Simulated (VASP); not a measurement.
# Germanene and its bilayer, part 5 of 5

Aim: relax germanene, place its levels against the vacuum, then find how two sheets stack and bind.

VASP 6.6.1, plane waves and PAW; the level of theory is named at each step.

So far. Step 12 (A rigid stacking): Energy at zero smearing: -11.03662 eV. Step 13 (Relaxing the bilayer): The run ended after 10 ionic steps, 0.148 eV below its first step, once the forces on the free atoms met EDIFFG = -0.015.

### Step 14. Levels and bands of the bilayer

Level of this step: optB86b-vdW; plane waves and PAW (Ge) (VASP).

The same static run as for one sheet shows what the neighbour does to the levels.

The input, INCAR:

```
SYSTEM = Ge
PREC = Normal
ENCUT = 350
EDIFF = 1E-06
NELM = 120
ISMEAR = 0
SIGMA = 0.03
LREAL = .FALSE.
ALGO = Fast
GGA = MK
AGGAC = 0
LUSE_VDW = .TRUE.
PARAM1 = 0.1234
PARAM2 = 1
LASPH = .TRUE.
NBANDS = 14
LORBIT = 11
LWAVE = .FALSE.
LCHARG = .FALSE.
KPAR = 4
IDIPOL = 3
LDIPOL = .TRUE.
DIPOL = 0.5 0.5 0.5
LVHAR = .TRUE.
LVACPOTAV = .TRUE.
NEDOS = 1500
```

The input, POSCAR:

```
Ge
1.0
    4.0461999356      0.0000000000      0.0000000000
   -2.0230999678      3.5041119331      0.0000000000
    0.0000000000      0.0000000000     21.5206293112
Ge
4
Direct
    0.3333333300      0.6666666700      0.4012339502
    0.6666666700      0.3333333300      0.4382898465
    0.6666666700      0.3333333300      0.5617101535
    0.0000000000      0.0000000000      0.5987660498
```

The input, KPOINTS:

```
Automatic mesh
0
Gamma
9 9 1
0 0 0
```

The input, KPOINTS_OPT:

```
Line mode
14
Line-mode
Reciprocal
  0.00000000   0.00000000   0.00000000 GAMMA
  0.50000000   0.00000000   0.00000000 M

  0.50000000   0.00000000   0.00000000 M
  0.33333333   0.33333333   0.00000000 K

  0.33333333   0.33333333   0.00000000 K
  0.00000000   0.00000000   0.00000000 GAMMA
```

The projector-augmented-wave data sets are Ge (PBE family, release 64).

Command:

```bash
$ mpirun -np 4 vasp_std
```

The log of the run:

```text
[... set-up lines as in an earlier step ...]
 entering main loop
       N       E                     dE             d eps       ncg     rms          rms(c)
DAV:   1     0.783595889381E+02    0.78360E+02   -0.38035E+03   336   0.576E+02
DAV:   2    -0.376615454189E+01   -0.82126E+02   -0.77888E+02   540   0.114E+02
DAV:   3    -0.114367395579E+02   -0.76706E+01   -0.75453E+01   444   0.415E+01
DAV:   4    -0.116055457895E+02   -0.16881E+00   -0.16854E+00   460   0.744E+00
DAV:   5    -0.116097036367E+02   -0.41578E-02   -0.41572E-02   482   0.107E+00    0.366E+00
RMM:   6    -0.114467338606E+02    0.16297E+00   -0.95371E-02   346   0.137E+00    0.220E+00
RMM:   7    -0.113692839678E+02    0.77450E-01   -0.22878E-01   406   0.220E+00    0.289E-01
RMM:   8    -0.113667605630E+02    0.25234E-02   -0.17808E-02   402   0.750E-01    0.109E-01
RMM:   9    -0.113655885641E+02    0.11720E-02   -0.48732E-03   439   0.359E-01    0.651E-02
RMM:  10    -0.113639237284E+02    0.16648E-02   -0.28898E-03   434   0.204E-01    0.375E-02
RMM:  11    -0.113635946822E+02    0.32905E-03   -0.72319E-04   441   0.110E-01    0.219E-02
RMM:  12    -0.113628944296E+02    0.70025E-03   -0.93757E-04   456   0.106E-01    0.131E-02
RMM:  13    -0.113627771421E+02    0.11729E-03   -0.11531E-04   433   0.556E-02    0.733E-03
RMM:  14    -0.113627371923E+02    0.39950E-04   -0.76133E-05   413   0.462E-02    0.282E-03
RMM:  15    -0.113627639702E+02   -0.26778E-04   -0.18204E-05   365   0.160E-02    0.143E-03
RMM:  16    -0.113628098449E+02   -0.45875E-04   -0.27419E-05   389   0.124E-02    0.555E-04
RMM:  17    -0.113628164878E+02   -0.66429E-05   -0.23040E-06   338   0.483E-03    0.360E-04
RMM:  18    -0.113628167867E+02   -0.29887E-06   -0.24827E-06   347   0.418E-03
 [... a notice as in an earlier step ...]

   1 F= -.11362817E+02 E0= -.11362814E+02  d E =-.574373E-05
 Start KPOINTS_OPT (optional k-point list driver)
k-point batch [1-12\42]
       N       E                     dE             ncg
DAV:   1    -0.380768487024E+03   -0.19749E+04      336
DAV:   2    -0.121315880733E+04   -0.83239E+03      536
DAV:   3    -0.130198598178E+04   -0.88827E+02      420
DAV:   4    -0.130441320549E+04   -0.24272E+01      458
DAV:   5    -0.130445666813E+04   -0.43463E-01      434
DAV:   6    -0.130445869380E+04   -0.20257E-02      474
DAV:   7    -0.130445874056E+04   -0.46769E-04      470
DAV:   8    -0.130445874297E+04   -0.24012E-05      388
DAV:   9    -0.130445874312E+04   -0.15763E-06      342
[...]
k-point batch [37-42\42]
       N       E                     dE             ncg
DAV:   1     0.165487876321E+04   -0.46159E+03      168
DAV:   2     0.126872089722E+04   -0.38616E+03      258
DAV:   3     0.122085421829E+04   -0.47867E+02      222
DAV:   4     0.121939283827E+04   -0.14614E+01      246
DAV:   5     0.121936535571E+04   -0.27483E-01      218
DAV:   6     0.121936437263E+04   -0.98309E-03      260
DAV:   7     0.121936435550E+04   -0.17123E-04      218
DAV:   8     0.121936435462E+04   -0.87814E-06      182
```

The job ended after 59 s (4 MPI ranks of Intel Xeon 6975P-C (Granite Rapids), shared host; peak memory 1.7 GiB; 3.7 min of CPU time).

OUTCAR, selected parts (step 14):

```text
   NELECT =      16.0000    total number of electrons

 dipolmoment           0.000000      0.000000     -0.000001 electrons x Angstroem

 E-fermi :  -2.3687

 k-point     1 :       0.0000    0.0000    0.0000
  band No.  band energies     occupation
    ...
      2     -13.0259      2.00000
      3      -7.5423      2.00000
      4      -4.6477      2.00000
      5      -2.8364      2.00000
      6      -2.8364      2.00000
      7      -2.3016      0.00155
      8      -2.3016      0.00155
      9      -1.7378      0.00000
     10      -1.3052      0.00000
     11      -0.7533      0.00000
    ...

Total vdW correction in eV:      3.0907614

  Total        0.1385921      0.1385921     -0.0586661      0.0000000      0.0000000      0.0000000
  in kB        0.7277273      0.7277273     -0.3080472      0.0000000      0.0000000      0.0000000
  external PRESSURE =       0.3824691 kB  Pullay stress =       0.0000000 kB

 POSITION                                       TOTAL-FORCE (eV/Angst)
 -----------------------------------------------------------------------------------
     -0.00000      2.33607      8.63481         0.000000     -0.000000      0.002674
      2.02310      1.16804      9.43227         0.000000      0.000000      0.012148
      2.02310      1.16804     12.08836        -0.000000     -0.000000     -0.012148
      0.00000      0.00000     12.88582        -0.000000      0.000000     -0.002674
 -----------------------------------------------------------------------------------
    total drift:                               -0.000002      0.000001     -0.000047

  FREE ENERGIE OF THE ION-ELECTRON SYSTEM (eV)
  ---------------------------------------------------
  free  energy   TOTEN  =       -11.3628167867 eV

  energy  without entropy=      -11.3628110429  energy(sigma->0) =      -11.36281391

Total vdW correction in eV:      3.0907647

 vacuum level on the upper side and lower side of the slab         2.384         2.384

[... 9 parts as in an earlier step ...]

[... 8 further parts left out ...]
```

This step gave:

* electronic cycles: 18
* Fermi energy: -2.369 eV
* dipole moment: 0, 0, -1.00e-6 e·Å
* vacuum levels: 2.384, 2.384 eV
* work functions of the upper and lower face: 4.753, 4.753 eV

The electronic bands at the labelled points (eV, zero at the Fermi level; # counts the bands kept):

```tsv
point	#5	#6	#7	#8	#9	#10	#11	#12
Γ	-0.47	-0.47	0.07	0.07	0.63	1.06	1.62	3.71
M	-2.41	-2.02	-1.39	-1.16	0.68	1.58	1.80	2.74
K	-3.48	-3.48	-1.91	-0.07	-0.07	2.63	4.26	4.26
Γ	-0.47	-0.47	0.07	0.07	0.63	1.06	1.62	3.71
```

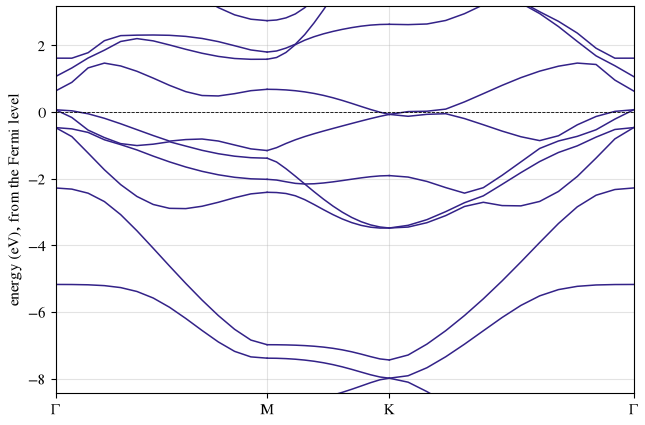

Electronic bands along the path.

Zero at the Fermi level. The planar average of the electrostatic potential by height:

```tsv
height (Å)	planar average of the electrostatic potential (eV)
0	4.75
2	4.75
4	4.75
6	4.71
8	-1.30
10	-2.16
12	-5.29
14	3.02
16	4.74
18	4.75
20	4.75
```

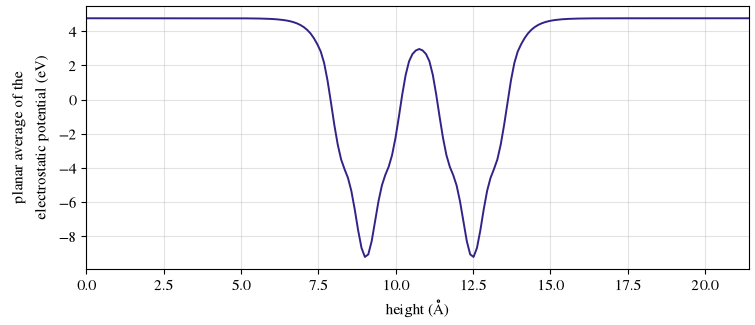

Planar average of the electrostatic potential, plotted against height.

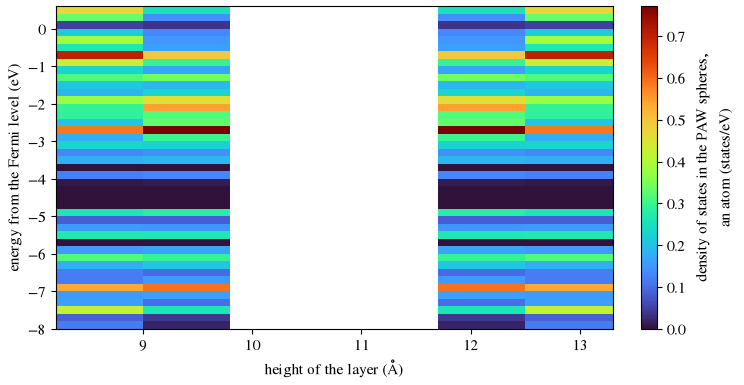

Density of states in the PAW spheres, an atom over height of the layer and energy from the Fermi level.

The map of layer states is cut here 0.5 eV above the Fermi level, so it leaves out the states above that.

The vacuum level lies 4.75 eV above the Fermi level at the upper face; both faces agree, as the slab has next to no dipole.

The program found no field-free point at its default tolerance, but its printed level agrees with the flat part of the planar average.

On this mesh the fine structure of the density of states is sampling noise, and high empty states may be cut by the number of bands.

### Step 15. Putting the energies together

This step: monolayer and bilayer, optB86b-vdW; plane waves and PAW + nonlocal (VASP 6.6.1).

This step runs nothing: it gathers the runs above.

Numbers from this step:

| Property | Result |
| --- | --- |
| polarisability per area of the slab or monolayer | 0.2787 Å |
| gap with spin orbit | 0.02510 eV |
| binding energy | -52.57 meV/Å² |
| interlayer gap | 2.656 Å |
| bilayer gap | 0 eV |
| bilayer level below vacuum | 4.753 eV |
| lattice a | 4.046 Å |
| lattice b | 4.046 Å |
| thickness | 0.7103 Å |
| monolayer gap | 0 eV |

VASP counts both for electrons: a positive EFIELD is a field along -c, and a positive dipole, in electrons times A, points along -c. Field, by row:

```tsv
EFIELD (eV/Å)	dipole along z of the monolayer (e Å)	energy change of the monolayer (eV)
-0.1	-0.02744	-0.001378
0	0	0
0.1	0.02744	-0.001378
```

Rigid sheets, 3.1 Å apart. Stackings, by row:

```tsv
stacking	energy above the lowest (meV/Å²)
same orientation, shift 0.33 0.67	0
turned by 180 degrees, shift 0.33 0.67	12.54
turned by 180 degrees, shift 0.00 0.00	16.04
same orientation, shift 0.67 0.33	19.33
same orientation, shift 0.00 0.00	22.06
```

The polarisability is the slope of the dipole against the field, as a volume for each unit of area.

### Step 16. Summary of results

```
lattice a                                        : 4.05 Å
monolayer gap                                    : 0 eV
gap with spin orbit                              : 0.0251 eV
binding energy                                   : -52.6 meV/Å²
interlayer gap                                   : 2.66 Å
bilayer gap                                      : 0 eV
polarisability per area of the slab or monolayer : 0.279 Å
```

What this shows: The monolayer relaxes to a = 4.046 Å and has no gap (0.03 eV with spin-orbit coupling). The work function is 4.58 eV at both faces. Of 5 rigid stackings the lowest has the upper sheet in the same orientation and shifted by (0.33, 0.67) in cell vectors, and the highest lies 22.1 meV/Å² above it. Relaxed, the sheets lie 2.66 Å apart and bind by 52.6 meV/Å². So short a gap and so strong a binding mean chemical bonds between the sheets, not a van der Waals contact. All runs are without spin polarisation. The bilayer keeps the monolayer's lattice, and only high-symmetry stackings were tried. Levels against the vacuum, binding and the bilayer's gap are without spin-orbit coupling. The smallest cell can't hold a superstructure such as a charge-density wave.

[Lines on the potential files, build, host, timing and source positions are cut from VASP's logs without a mark.]

[Logs are printed without paths, hosts, clocks, repeated set-up lines and the standing remarks that a program may print on its own settings, such as how far it seeks lower states.]

[Hosts, paths, dates, database ids (printed as entryN), source tags and the programs' standing remarks are cut or masked in the printed files.]

[Runs that stopped without an error message from VASP are left out.]

[In band tables of VASP the shares of atoms and orbitals are scaled to a sum of 1 inside the atoms' spheres.]
